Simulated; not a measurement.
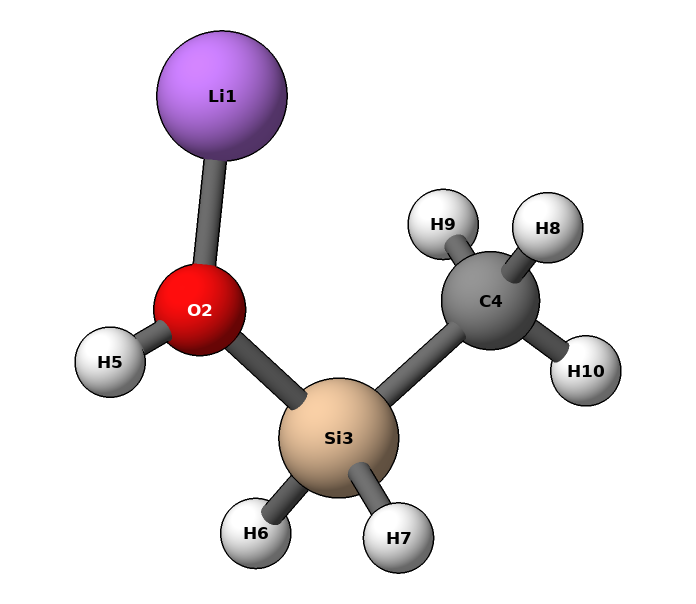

The questions are on Mulliken charges. Charge +1, singlet. Computed geometry: PBE0-D4/def2-TZVP optimisation. No frequency run is at hand to confirm it as a minimum. Properties computed with RKS PBE0-D4/def2-TZVP.

Give the Mulliken charges atom by atom.

```tsv
atom	value (e)
Li1	0.92
O2	−0.74
Si3	0.41
C4	−0.58
H5	0.38
H6	0.03
H7	0.03
H8	0.17
H9	0.17
H10	0.20
```

Mulliken values depend strongly on the basis set and can even reverse the polarity of a bond.

Time and hardware: the PBE0-D4/def2-TZVP relaxation behind this (10 atoms in its input) took 43 s of wall time on 2 threads of Arm Neoverse V2. The host was shared with other jobs. The program was a development build.
